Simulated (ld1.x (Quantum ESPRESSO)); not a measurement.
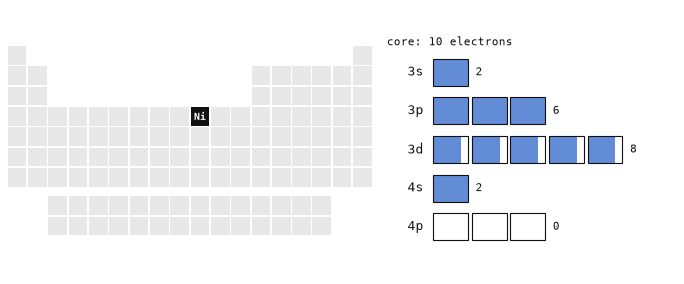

Left, the place of nickel in the periodic table; right, the valence shells of the reference configuration: a box for each of the 2l + 1 orbitals, shaded by the share of the shell that is filled, with the electron count at the right. The shells are those of the unaltered input.

## Pseudopotential generation, with input and output: Ni

- system: nickel (Ni, Z = 28), core [Ne], reference valence 3s2 3p6 3d8 4s2 4p0, valence charge 18. (This line and the method describe the unaltered input from which the odd one was made.)
- method: ultrasoft potential, BP86, scalar-relativistic, made with ld1.x (Quantum ESPRESSO) 7.5

### Input
```
 &input
   title='Ni', zed=28., rel=1, dft='BP', iswitch=3, isic=1,
   config='[Ar] 3d8 4s2 4p0',
   nld=3, rlderiv=1.35, eminld=-10.0, emaxld=5.0, deld=0.04
 /
 &inputp
   pseudotype=3, tm=.true., lloc=-1, rcloc=0.85,
   nlcc=.true., rcore=0.70,
   file_pseudopw='Ni.UPF', file_wfcaegen='ae.wfc', file_wfcncgen='nc.wfc', file_beta='beta', file_chi='chi', file_wfcusgen='us.wfc'
 /
6
3S  1  0   2.00   0.00  1.00  1.10  0.0
4S  2  0   2.00   0.00  1.00  1.10  0.0
3P  2  1   6.00   0.00  1.10  1.20  0.0
4P  3  1   0.00   0.00  1.10  1.20  0.0
3D  3  2   8.00   0.00  1.10  1.25  0.0
3D  3  2   0.00  -0.25  1.10  1.25  0.0
 &test
   configts(1)='3s2 3p6 3d8 4s2 4p0'
 /
```

Launched with:
```bash
ld1.x < Ni.in > Ni.out
```

### The program's output
```
     Program LD1 v.7.5

 %%%%%%%%%%%%%%%%%%%%%%%%%%%%%%%%%%%%%%%%%%%%%%%%%%%%%%%%%%%%%%%%%%%%%%%%%%%%%%
     Error in routine ld1_readin (1):
     SIC available with all-electron only
 %%%%%%%%%%%%%%%%%%%%%%%%%%%%%%%%%%%%%%%%%%%%%%%%%%%%%%%%%%%%%%%%%%%%%%%%%%%%%%

     stopping ...
```

### What the run reported

- outcome: refused by the program
- hardware: 1 CPU thread, shared host

### What went wrong

The input is odd on purpose: self-interaction correction asked for in a generation. The generator stopped with the message “ld1_readin: SIC available with all-electron only”.

Run time: the calculation behind this lasted 0.01 s of wall time on one thread (processor not recorded).
